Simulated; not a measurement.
## Te2Mo monolayer (2H): phonon inputs changed

Aim: a phonon run on Te2Mo monolayer (2H) at the usual settings, then tests of other inputs against it.

Main program and level: unnamed code; DFT PBEsol, scalar-relativistic, plane waves, PAW.

## 1. The starting structure

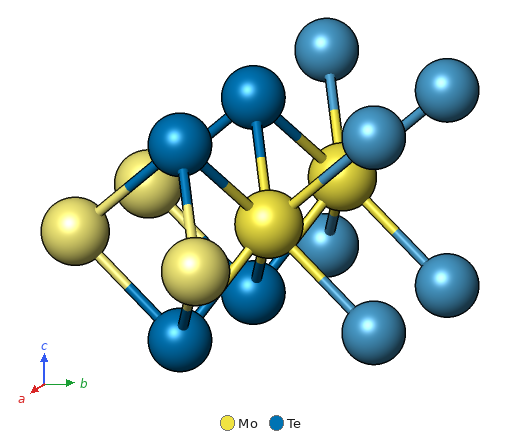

The starting structure, seen slightly off an axis (molybdenum yellow, tellurium blue). 2×1×1 cells are drawn. Some periodic images of atoms are drawn too.

The cell holds 3 atoms: 1 Mo and 2 Te. Cell: a = 3.491 Å, b = 3.491 Å, c = 31.000 Å, α = 90.0°, β = 90.0°, γ = 120.0°. Vacuum lies along c.

As a file:

```cif
data_structure
_symmetry_space_group_name_H-M 'P 1'
_symmetry_Int_Tables_number 1
_cell_length_a 3.4910
_cell_length_b 3.4910
_cell_length_c 31.0000
_cell_angle_alpha 90.000
_cell_angle_beta 90.000
_cell_angle_gamma 120.000
_cell_volume 327.19
loop_
_atom_site_label
_atom_site_type_symbol
_atom_site_fract_x
_atom_site_fract_y
_atom_site_fract_z
_atom_site_occupancy
Mo1 Mo 0.33333 0.66667 0.32258 1
Te2 Te 0.66667 0.33333 0.38076 1
Te3 Te 0.66667 0.33333 0.26441 1
```

## 2. Zone-centre response

The cell comes from relaxations at this level that are not shown. The zone centre comes first: it holds the modes that light can see, as far as symmetry allows. The response to a homogeneous field gives the Born charges and the dielectric tensor, and its change with displacement the Raman tensors.

Input file input.yaml:

```yaml
crystal:
  lattice:
    - [3.4910240159, 0.0, 0.0]
    - [-1.745512008, 3.023315483, 0.0]
    - [0.0, 0.0, 31.0]
  atoms:
    - { symbol: Mo, position: [0.3333333333, 0.6666666667, 0.3225806452] }
    - { symbol: Te, position: [0.6666666667, 0.3333333333, 0.3807550545] }
    - { symbol: Te, position: [0.6666666667, 0.3333333333, 0.2644062358] }
  periodic: [true, true, false]
kpoints:
  mp_grid: { grid: [12, 12, 1] }
hamiltonian:
  xc: pbesol
scf:
  occupations: { method: fixed }
output:
  eigenvalues: true
phonons:
  method: dfpt
  dielectric: true
  raman: true
```

The run is started by

```console
$ dft run input.yaml --threads 8 --pin off --max-ram 14336MiB --backend cpu --events-out ev --progress --plain --runs-dir out
```

Numbers of over 12 decimals in the logs are rounded to 6 here.

The program printed:

```text
Warning: phonons.dielectric: true without phonons.rigid_motions: the static dielectric tensor ε⁰ will be withheld (ε∞, Z* and the rows of modes are given); for a crystal or a slab, whose only rigid motions are the translations, set phonons.rigid_motions: translations
Warning: crystal.symmetry: narrowed to the stabiliser of the run's FFT grids — unitary ops 12 → 6. A phonons.method: dfpt run fills in the rows of the dynamical matrix that it does not solve by its symmetry operations, which is exact only for operations that map its FFT grids onto themselves: filled in by any other, the frequencies could depend on the order in which like atoms are typed, or, by more than the grids' own error, on where the crystal sits among the grids' points. Excluded: 6 operations. The run can therefore solve more perturbations, solve them on more k-points, or both, and cost more. [rest of the remark cut]
Engine: dft, aarch64-unknown-linux-gnu
Pseudopotentials: kind: paw
Pseudopotential: Mo, paw, valence charge 14, recommended cutoff 420 eV (normal), Mo.paw
Pseudopotential: Te, paw, valence charge 16, recommended cutoff 420 eV (normal), Te.paw
Functional definition: PBEsol
  exchange = pbesol_x
  correlation = pbesol_c
Crystal: 3 atoms, lattice volume = 327.188 Å³
Basis set: ecut = 420 eV, 6373 PW (Γ), exchange–correlation on 48×48×432 points (8 copies of the dense FFT grid, shifted against one another)
Bands: 28, of which v1, the nominal top of the filled ones, is band 23 counted from 1 (22 counted from 0)
Symmetry: 12 space group operations
k-points: 43 of 144 (irreducible under 2 space group operations, time reversal used)
Non-local potential: Mo, projectors of the file, l = 0: 3, l = 1: 2, l = 2: 2, l = 3: 1
Non-local potential: Te, projectors of the file, l = 0: 2, l = 1: 2, l = 2: 2, l = 3: 2
PAW form: soft (Blöchl's): semilocal exchange-correlation on the pseudo side does not see the compensation charge
PAW frozen core: Mo, regenerated for the run's functional, and the local potential with it (the file was generated under x = pbe(κ = 0.804, μ = 0.219515), c = pbe(β = 0.066725))
PAW frozen core: Te, regenerated for the run's functional, and the local potential with it (the file was generated under x = pbe(κ = 0.804, μ = 0.219515), c = pbe(β = 0.066725))
PAW one-centre angular grid: Mo, 590 points (default); XC on 64 Gauss nodes
PAW one-centre angular grid: Te, 590 points (default); XC on 64 Gauss nodes
Initial density: superposition of atomic densities (neutral atoms: chi_scale 0, normalization atom), corrected by the library's trained network
Initial wavefunctions: pseudopotential atomic-orbital guess
Functional: x = pbesol(κ = 0.804, μ = 0.123457), c = pbesol(β = 0.046)
SCF iter   1: F=—  HF=-18701.271972 eV  |F-HF|=—  |Δ(HF+E_count)|=         —  Δρ=2.72e-3  dr2=1.30e-2  ethr=1.77e-3  ⟨swp⟩=7.7  Hψ=5905  notcnv=0  defer=125
preconditioner: auto → Resta (q_TF=auto, 1.967 Å⁻¹)  ε∞=2.4  [insulator: Δε(μ)=1.232 eV  Ē_g=7.418 eV  n_scr=18 (ndim 8)  ℏωp=8.7 eV  f_vac=0.750  ε∞_Penn≈2.4  vacuum switching on, ρ_ref=4.0e-3 e/Å³]
SCF iter   2: F=—  HF=-18701.275068 eV  |F-HF|=—  |Δ(HF+E_count)|=   3.10e-3  Δρ=1.43e-3  dr2=7.30e-3  ethr=2.83e-5  ⟨swp⟩=4.0  Hψ=2988  notcnv=0  defer=129
SCF iter   3: F=—  HF=-18701.277458 eV  |F-HF|=—  |Δ(HF+E_count)|=   2.39e-3  Δρ=1.28e-3  dr2=1.46e-2  ethr=1.59e-5  ⟨swp⟩=4.7  Hψ=2452  notcnv=0  defer=129
SCF iter   4: F=—  HF=-18701.276387 eV  |F-HF|=—  |Δ(HF+E_count)|=   1.07e-3  Δρ=2.01e-4  dr2=8.65e-5  ethr=1.59e-5  ⟨swp⟩=3.2  Hψ=1741  notcnv=0  defer=129
SCF iter   5: F=—  HF=-18701.276426 eV  |F-HF|=—  |Δ(HF+E_count)|=   3.82e-5  Δρ=5.74e-5  dr2=1.02e-5  ethr=1.88e-7  ⟨swp⟩=4.1  Hψ=2938  notcnv=0  defer=129
SCF iter   6: F=—  HF=-18701.276427 eV  |F-HF|=—  |Δ(HF+E_count)|=   1.30e-6  Δρ=1.77e-5  dr2=1.20e-6  ethr=2.22e-8  ⟨swp⟩=3.0  Hψ=2424  notcnv=0  defer=125
SCF iter   7: F=—  HF=-18701.276513 eV  |F-HF|=—  |Δ(HF+E_count)|=   8.66e-5  Δρ=5.27e-6  dr2=1.56e-7  ethr=2.60e-9  ⟨swp⟩=3.2  Hψ=2136  notcnv=0  defer=126
SCF iter   8: F=—  HF=-18701.276514 eV  |F-HF|=—  |Δ(HF+E_count)|=   1.15e-7  Δρ=1.75e-6  dr2=9.65e-9  ethr=3.38e-10  ⟨swp⟩=3.7  Hψ=2830  notcnv=0  defer=126
SCF iter   9: F=—  HF=-18701.276514 eV  |F-HF|=—  |Δ(HF+E_count)|=   7.45e-9  Δρ=3.16e-7  dr2=3.29e-10  ethr=2.10e-11  ⟨swp⟩=3.4  Hψ=2238  notcnv=0  defer=126
SCF iter  10: F=-18701.276514 eV  HF=-18701.276514 eV  |F-HF|=1.02e-10  |Δ(HF+E_count)|=   1.34e-9  Δρ=5.99e-8  dr2=1.19e-11  ethr=1.00e-12  ⟨swp⟩=28.1  Hψ=13140  notcnv=0
SCF 1 converged in 10 iterations: F = -18701.276514 eV  dr2 = 1.19e-11
  greatest PAW one-centre occupation: 0.999 electrons in one spin orbital (limit 2), on the Mo atom at site 0 (counted from 0), in its partial waves of l = 0
DFPT response loops at Γ: preconditioner auto → none (the input reference at scf.mixing.eps_inf says where Resta's filter doesn't serve); β = 0.50; Broyden in place of MSR1
── the response to a field inside a basis, on 16×16×2 k-points: an SCF that follows is theirs, and a resumed run solves both again ──
Bands: 24, of which v1, the nominal top of the filled ones, is band 23 counted from 1 (22 counted from 0)
k-points: 136
Initial density: handed on by an earlier stage of this run
Initial wavefunctions: pseudopotential atomic-orbital guess (no wavefunctions were taken with the density)
Eigensolver: Dense (136 Hₖ)
SCF iter   1: F=—  HF=-18701.264304 eV  |F-HF|=—  |Δ(HF+E_count)|=         —  Δρ=6.38e-5  dr2=2.95e-6  ethr=1.00e-1
preconditioner: auto → Resta (q_TF=auto, 1.967 Å⁻¹)  ε∞=3.1  [insulator: Δε(μ)=1.210 eV  Ē_g=5.974 eV  n_scr=18 (ndim 8)  ℏωp=8.7 eV  f_vac=0.749  ε∞_Penn≈3.1  vacuum switching on, ρ_ref=2.6e-3 e/Å³]
SCF iter   2: F=—  HF=-18701.264307 eV  |F-HF|=—  |Δ(HF+E_count)|=   3.00e-6  Δρ=3.32e-5  dr2=8.49e-7  ethr=6.42e-9
SCF iter   3: F=—  HF=-18701.264308 eV  |F-HF|=—  |Δ(HF+E_count)|=   1.31e-6  Δρ=5.24e-6  dr2=2.86e-7  ethr=1.85e-9
SCF iter   4: F=—  HF=-18701.264308 eV  |F-HF|=—  |Δ(HF+E_count)|=   9.51e-9  Δρ=3.66e-6  dr2=1.34e-7  ethr=6.22e-10
SCF iter   5: F=—  HF=-18701.264308 eV  |F-HF|=—  |Δ(HF+E_count)|=   1.28e-8  Δρ=1.03e-6  dr2=9.01e-9  ethr=2.91e-10
SCF iter   6: F=—  HF=-18701.264308 eV  |F-HF|=—  |Δ(HF+E_count)|=  2.18e-11  Δρ=2.46e-7  dr2=5.30e-10  ethr=1.96e-11
SCF iter   7: F=-18701.264308 eV  HF=-18701.264308 eV  |F-HF|=2.91e-11  |Δ(HF+E_count)|=  3.64e-11  Δρ=2.87e-8  dr2=9.93e-12  ethr=1.15e-12
SCF 1 converged in 7 iterations: F = -18701.264308 eV  dr2 = 9.93e-12
DFPT response loops at Γ: mixed as the last ones told, above
DFPT response loops at Γ: mixed as the last ones told, above
SCF converged after 10 iterations
Free energy (F): -18701.276514 eV
Harris-Foulkes:  -18701.276514 eV  (|F-HF|=1.02e-10)
Internal energy: -18701.276514 eV  (E = F + TS)
E sigma→0 (E₀):  -18701.276514 eV
Fermi energy:    -4.926745 eV
--- Per-component energies (eV) ---
  E_band       = -1362.117894
  E_kinetic    = 805.811480
  E_local      = -110586.728877  (includes V_loc(G=0)·N_el)
  E_nonlocal   = -469.561025
  E_hartree    = 55116.830317
  E_xc         = -430.152551
  E_vxc        = -438.130164  (∫ρ·V_xc dr)
  E_paw        = -12314.378992  (= ΣΔE_a)
  E_vpaw       = -907.169299  (= ΣTr[D̂ρ^β])
  E_aug_tail   = -0.000309  (compensation charges beyond the density's cutoff)
  E_ewald      = 49175.944514
  E_core_change = 0.958930  (= ΣΔE_core)
  E_smearing   = -0.000000  (= −TS)
  E_closure    = -0.000000  (closes the sum)
  Σ components = -18701.276514   (vs F -18701.276514, Δ=0.00e0)
--- Band table (eV; the first three rows and the last of 43) ---
  k-point 0: bands = [... 19 lower, -6.5582, -5.7537, -5.7537, -5.4935, -1.6543 (-1.6543°), -1.6543 (-1.6543°), -1.3574, -1.3574, ... 1 higher]
  k-point 1: bands = [... 19 lower, -6.4739, -5.8862, -5.6811, -5.4943, -2.0780, -1.9605, -1.5804 (-1.5804°), -1.5729, ... 1 higher]
  k-point 2: bands = [... 19 lower, -6.2352, -6.2115, -5.7446, -5.5561, -2.8843, -2.6299, -2.0896, -1.3979, ... 1 higher]
  k-point 42: bands = [... 19 lower, -7.8848, -7.6450, -6.3611, -5.2370, -3.4403, -2.9933, -2.8426, -1.0978, ... 1 higher]
  ° read free of the cell's end (the report's vacuum.weakly_bound_levels)
--- Phonons (Γ-DFPT): 6 representative perturbations + reference, on 43 of 144 k-points (Σ response iterations 25) ---
  ASR residual: 2.682e-4 → 0.000e0 eV/Å²; symmetrization residual: 7.167e-5 eV/Å²
  The last average, over the group as it would stand without the narrowing to the FFT grids, took up to 1.428e-6 eV/Å² of the zone centre's force constants
  ASR residual per site (eV/Å²): 2.68e-4 1.87e-4 1.91e-4
  Γ frequencies (cm⁻¹): 0.00 0.00 0.00 118.18 118.18 173.33 238.21 238.21 295.28
  ε∞ (high-frequency dielectric tensor):
        5.146430    -0.000000     0.000000
       -0.000000     5.146430     0.000000
        0.000000     0.000000     1.202958
  α∞ (the layer's polarisability for a field applied outside it; Å, Gaussian; ε∞ is over the cell's 31.000 Å):
       10.228834    -0.000000     0.000000
       -0.000000    10.228834     0.000000
        0.000000     0.000000     0.500677
  ε⁰ (static dielectric tensor): not given — the deck does not say what the cell's rigid motions are, and on a molecule in a box or a wire the rigid rotations would enter the sum over the modes at Γ. For a crystal or a slab, whose only rigid motions are the translations, set phonons.rigid_motions: translations.
  Born effective charges Z* (e; rows j = field, columns β = displacement):
    site 0:
        -3.31264    0.00000    0.00000
         0.00000   -3.31264    0.00000
         0.00000    0.00000   -0.15901
    site 1:
         1.65632   -0.00000    0.00000
        -0.00000    1.65632    0.00000
         0.00000    0.00000    0.07950
    site 2:
         1.65632   -0.00000   -0.00000
        -0.00000    1.65632   -0.00000
        -0.00000   -0.00000    0.07950
  Z* charge neutrality: 1.594e-3 e pre-enforcement
  solved inside a basis spanned on kpoints, on 16×16×2 k-points transformed towards the longest dipole: ε∞ is read to err by 1.7e-2, Z* by 1.8e-2 e (field_mesh: kpoints solves on kpoints); Z* is corrected for what the basis lacks
  Raman tensors (in the event stream and the table raman_tensors.tsv): an entry may err by 2.8e-1 Å², one of the second-order susceptibility by 1.5e-1 pm/V (basis, points and sum rule); their sum over the sites missed zero by 3.267e-4 Å² ahead of its enforcement
  optical modes at Γ without the LO–TO term, one row a degenerate level:
      ω (cm⁻¹)  modes    IR ((D/Å)²/amu)  static Raman (Å⁴/amu)  depolarisation
        118.18      2             0.0000                 0.1284           0.750
        173.33      1             0.0000               454.6788           0.117
        238.21      2             7.2612                 0.7518           0.750
        295.28      1             0.0084                 0.0000               —
```

Wall time 8.3 min (8 threads of Arm Neoverse V2, shared host); peak memory 3.8 GiB; 60 min of CPU time.

Numbers from this step:

- gap on the k-mesh: 1.203 eV
- sum-rule residual before enforcement: 2.68e-4 eV/Å²
- miss of the charge sum rule: 0.001594 e
- estimated error of the dielectric tensor: 0.01658
- estimated error of the Born charges: 0.01762 e
- point group: -6m2
- area per atom: 3.518 Å²
- highest optical mode at the zone centre (no LO-TO term): 295.3 cm⁻¹
- lowest optical zone-centre mode: 118.2 cm⁻¹
- largest Born charge (third of the trace): -2.261 e

Without the LO-TO term. Patterns of degenerate modes are one choice out of their space. The modes at Γ (shares of kinetic energy by element, %):

| mode | frequency (cm⁻¹) | symmetry | Mo % | Te % |
| --- | --- | --- | --- | --- |
| 1 | 0.0 | acoustic | 27 | 73 |
| 2 | 0.0 | acoustic | 27 | 73 |
| 3 | 0.0 | acoustic | 27 | 73 |
| 4 | 118.2 | E'' | 0 | 100 |
| 5 | 118.2 | E'' | 0 | 100 |
| 6 | 173.3 | A1' | 0 | 100 |
| 7 | 238.2 | E' | 73 | 27 |
| 8 | 238.2 | E' | 73 | 27 |
| 9 | 295.3 | A2'' | 73 | 27 |

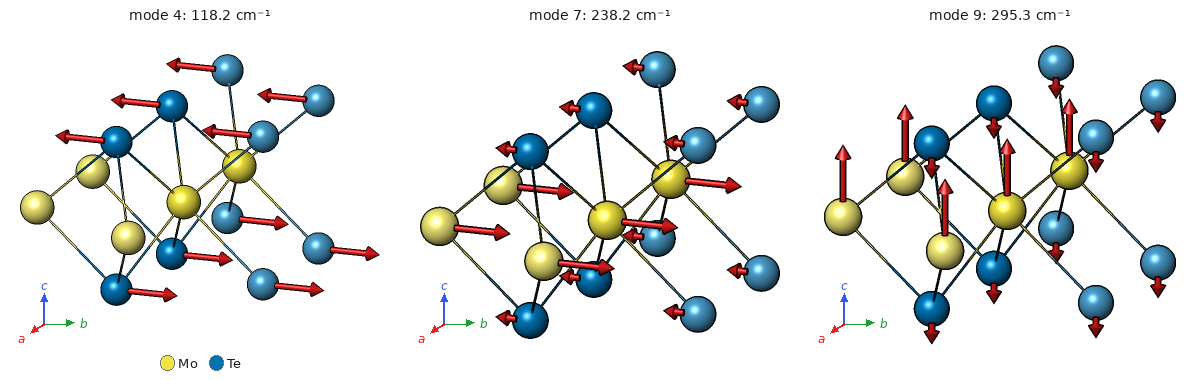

Displacement patterns of modes 4, 7 and 9 at Γ; arrows are exaggerated. 2×1×1 cells are drawn. Some periodic images of atoms are drawn too.

Before it was imposed, the acoustic sum rule was missed by 2.7e-4 eV/Å² and the charge sum rule by 0.0016 e. Small misses are needed for a sound result but don't prove that mesh and cutoff are converged. The lowest optical mode is real, 118 cm⁻¹.

## 3. Response at finite wavevector

Stability and thermal properties need the whole zone. Linear response on a 6×6×1 q mesh gives force constants as far as a supercell of that size would, and the tensors from the zone-centre run are typed in so that the long-range dipole term is interpolated apart.

input.yaml, the sections that differ from step 2:

```yaml
phonons:
  method: dfpt
  qmesh: [6, 6, 1]
  temperatures: { t_max: 1000, t_step: 50 }
  qpath:
    path:
      - [0.0, 0.0, 0.0]
      - [0.5, 0.0, 0.0]
      - [0.33333333, 0.33333333, 0.0]
      - [0.0, 0.0, 0.0]
    npoints: 10
  isolated: true
  non_analytic_term:
    high_frequency_dielectric_tensor: [[5.1464, 0.0, 0.0], [0.0, 5.1464, 0.0], [0.0, 0.0, 1.203]]
    born_effective_charges:
      - { species: Mo, tensor: [[-3.3126, 0.0, 0.0], [0.0, -3.3126, 0.0], [0.0, 0.0, -0.159]] }
      - { species: Te, tensor: [[1.6563, 0.0, 0.0], [0.0, 1.6563, 0.0], [0.0, 0.0, 0.0795]] }
      - { species: Te, tensor: [[1.6563, 0.0, 0.0], [0.0, 1.6563, 0.0], [0.0, 0.0, 0.0795]] }
    source: "zone-centre run at this cell"
# crystal, kpoints, hamiltonian, scf, output: as in step 2
```

The program printed:

```text
Warning: phonons: the dynamical matrix that this run interpolates holds no multipole term above the dipole-dipole one, and a site of this crystal is no centre of inversion, so its interpolated transverse optical and acoustic branches and sound speeds can stay off near Gamma, and the density of states and the thermodynamics with them. What a run solves at a wave vector of phonons.qpoints, Gamma apart, where the deck admits one, is free of this, and under fd what a larger phonons.supercell samples
[...]
Crystal: 3 atoms, lattice volume = 327.188 Å³
Basis set: ecut = 420 eV, 6373 PW (Γ), exchange–correlation on 48×48×432 points (8 copies of the dense FFT grid, shifted against one another)
Bands: 28, of which v1, the nominal top of the filled ones, is band 23 counted from 1 (22 counted from 0)
Symmetry: 12 space group operations
k-points: 19 of 144 (irreducible under 6 space group operations, time reversal used)
[...]
SCF iter   1: F=—  HF=-18701.273422 eV  |F-HF|=—  |Δ(HF+E_count)|=         —  Δρ=2.73e-3  dr2=1.31e-2  ethr=1.77e-3  ⟨swp⟩=7.7  Hψ=2574  notcnv=0  defer=54
[...]
SCF iter  11: F=-18701.276514 eV  HF=-18701.276514 eV  |F-HF|=4.37e-11  |Δ(HF+E_count)|=  1.09e-10  Δρ=1.65e-8  dr2=1.21e-12  ethr=1.00e-12  ⟨swp⟩=26.2  Hψ=5365  notcnv=0
SCF 1 converged in 11 iterations: F = -18701.276514 eV  dr2 = 1.21e-12
[...]
NSCF: frozen V_eff on 19 k-points
[...]
DFPT response loops at q = (0, 0, 0) (fractional): preconditioner auto → none (the input reference at scf.mixing.eps_inf says where Resta's filter doesn't serve); β = 0.50; Broyden in place of MSR1
[...]
SCF converged after 11 iterations
Free energy (F): -18701.276514 eV
[...]
Internal energy: -18701.276514 eV  (E = F + TS)
E sigma→0 (E₀):  -18701.276514 eV
Fermi energy:    -4.926743 eV
[...]
--- Band table (eV; the first three rows and the last of 19) ---
  k-point 0: bands = [... 19 lower, -6.5582, -5.7537, -5.7537, -5.4935, -1.6543 (-1.6543°), -1.6543 (-1.6543°), -1.3574, -1.3574, ... 1 higher]
  k-point 1: bands = [... 19 lower, -6.4739, -5.8862, -5.6811, -5.4943, -2.0780, -1.9605, -1.5804 (-1.5804°), -1.5729, ... 1 higher]
  k-point 2: bands = [... 19 lower, -6.2352, -6.2115, -5.7446, -5.5561, -2.8843, -2.6299, -2.0896, -1.3979, ... 1 higher]
  k-point 18: bands = [... 19 lower, -7.9780, -7.8625, -6.6998, -4.9267, -3.7237, -3.0730, -2.2475, -0.6533, ... 1 higher]
  ° read free of the cell's end (the report's vacuum.weakly_bound_levels)
--- Phonons (Γ-DFPT): 6 representative perturbations + reference (Σ response iterations 24) ---
  ASR residual: 7.945e-5 → 0.000e0 eV/Å²; symmetrization residual: 4.932e-5 eV/Å²
[...]
ASR residual per site (eV/Å²): 7.94e-5 3.18e-5 2.76e-5
  Γ frequencies (cm⁻¹): 0.00 0.00 0.00 118.18 118.18 173.33 238.21 238.21 295.28
--- Phonons (arbitrary-q DFPT): 7 irreducible q on the 6×6×1 mesh ---
  q = [0.0000, 0.0000, 0.0000] (star 1, of the zone-centre solve; hermiticity 4.41e-6, symmetrization 4.07e-11, taken by the last average 8.83e-8): -0.00 -0.00 0.00 118.18 118.18 173.33 238.21 238.21 295.28
  q = [0.0000, 0.1667, 0.0000] (star 6, 9 solved perturbations on 78 of 144 k-point pairs; hermiticity 3.62e-6, symmetrization 2.37e-10, taken by the last average 7.45e-7): 28.65 43.62 69.19 122.35 135.01 166.39 240.05 247.93 286.31
[...]
q = [0.1667, 0.1667, 0.0000] (star 6, 6 solved perturbations in 666 linear systems a pass and spin channel, the states on 144 of 144 k-point pairs; hermiticity 4.16e-6, symmetrization 4.39e-10, taken by the last average 3.66e-7): 62.89 74.59 91.29 131.04 147.58 158.36 236.61 250.14 274.85
[...]
sum rule: each row above includes the acoustic sum rule's correction from the zone centre's row sums; it moved no ω² by more than (0.47 cm⁻¹)²
  mesh force constants: q→R imaginary residual 9.16e-19; ASR residual 7.945e-5 → 0.000e0 eV/Å²; symmetrization residual 1.066e-14 eV/Å²
  interpolated dispersion: 31 rows × 9 modes
  density of states and harmonic sums: on the 24×24×1 q-mesh, interpolated from the force constants of a 6×6×1 supercell (with the dipole–dipole term of supplied tensors)
  largest difference from the sums on the solved wave vectors: F 2.90e-2 eV, S 3.57e-5 and C_V 6.73e-6 eV/K
  zero-point energy: 0.088750 eV/cell   skipped modes (ω ≤ 0): 3   left out of the sums: 5.79e-4 of the cell's modes: C_V's classical limit lies that fraction below 3 k_B per atom; for a crystal, a wire or a layer, F and S can be off by more, and a phonons.interpolated_qmesh denser along its periods is the remedy for the sampling
```

It took 7.9 min on 8 threads; peak memory 3.3 GiB.

This step gave:

```
sum-rule residual before enforcement                       : 7.94e-5 eV/Å²
lowest frequency on the path                               : 0 cm⁻¹
highest frequency on the path or at a solved wavevector    : 295.3 cm⁻¹
mean frequency                                             : 159.1 cm⁻¹
lowest mode on the q mesh (acoustic modes at Γ apart)      : 28.65 cm⁻¹
zero-point energy per atom                                 : 29.58 meV
heat capacity at 300 K                                     : 23.54 J/(mol atoms K)
vibrational entropy at 300 K                               : 35.77 J/(mol atoms K)
edges of the widest gap between branches, on path and mesh : 173.3, 225.4 cm⁻¹
```

Frequencies (cm⁻¹) solved at each irreducible wavevector; negative means imaginary. Frequencies by wavevector, by row:

| q in reciprocal lattice units | star | mode 1 | mode 2 | mode 3 | mode 4 | mode 5 | mode 6 | mode 7 | mode 8 | mode 9 |
| --- | --- | --- | --- | --- | --- | --- | --- | --- | --- | --- |
| 0 0 0 | 1 | 0 | 0 | 0 | 118.2 | 118.2 | 173.3 | 238.2 | 238.2 | 295.3 |
| 0 0.1667 0 | 6 | 28.6 | 43.6 | 69.2 | 122.3 | 135 | 166.4 | 240.1 | 247.9 | 286.3 |
| 0 0.3333 0 | 6 | 69.7 | 77.9 | 104.2 | 129.3 | 151.4 | 158.7 | 238.2 | 246.2 | 271 |
| 0 -0.5 0 | 3 | 76.9 | 102.2 | 104.8 | 132.3 | 152.2 | 162.7 | 235.5 | 245.3 | 262.7 |
| 0.1667 0.1667 0 | 6 | 62.9 | 74.6 | 91.3 | 131 | 147.6 | 158.4 | 236.6 | 250.1 | 274.9 |
| 0.1667 0.3333 0 | 12 | 79.5 | 96.6 | 100.8 | 140.4 | 151.1 | 157.5 | 230 | 253.4 | 263 |
| 0.3333 0.3333 0 | 2 | 61.9 | 104.6 | 116.2 | 146.3 | 150.1 | 150.8 | 225.4 | 259.2 | 259.6 |

Symmetry leaves 7 wavevectors to solve. The lowest mode among them, the acoustic zeros apart, lies at q = (0, 0.167, 0) and is real, 28.6 cm⁻¹.

(Continued in part 2 of 2.)

[Logs are printed without paths, hosts, clocks, repeated set-up lines and the standing remarks that a program may print on its own settings, such as how far it seeks lower states.]

[Hosts, paths, dates, database ids (printed as entryN), source tags and the programs' standing remarks are cut or masked in the printed files.]
